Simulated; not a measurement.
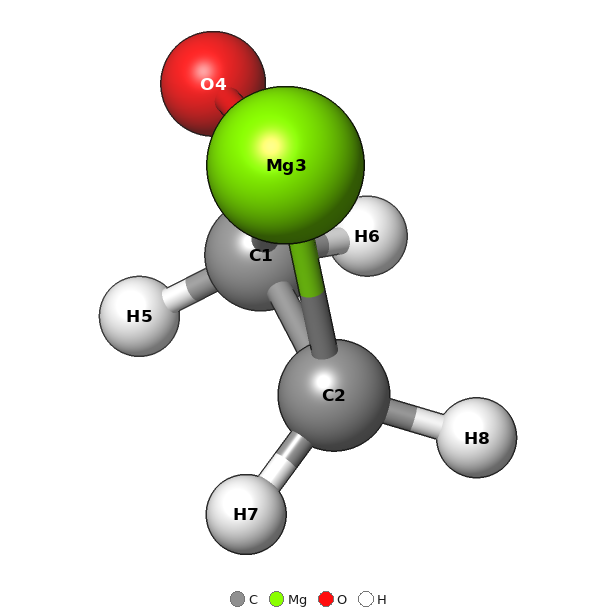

Numbered structure. The geometry was computed by an optimisation with PBE-D4/def2-SVP. No frequency run is at hand to confirm it as a minimum.

Give these bond angles: C1–C2–Mg3, C1–C2–H7, C1–Mg3–C2, C1–O4–Mg3, C2–C1–Mg3, C2–C1–O4, C2–C1–H5, C2–Mg3–O4, Mg3–C1–O4, Mg3–C1–H5, Mg3–C2–H7, H7–C2–H8.

| angle | degrees |
| --- | --- |
| C1–C2–Mg3 | 78.2 |
| C1–C2–H7 | 115.6 |
| C1–Mg3–C2 | 40.2 |
| C1–O4–Mg3 | 90.2 |
| C2–C1–Mg3 | 61.7 |
| C2–C1–O4 | 114.4 |
| C2–C1–H5 | 107.6 |
| C2–Mg3–O4 | 77.2 |
| Mg3–C1–O4 | 52.7 |
| Mg3–C1–H5 | 126.8 |
| Mg3–C2–H7 | 116.2 |
| H7–C2–H8 | 110.6 |

Timing: the calculation behind this (8 atoms in its input) took 18 s (wall time) on 2 threads of Arm Neoverse V1. The host was shared, and the program was a development build.
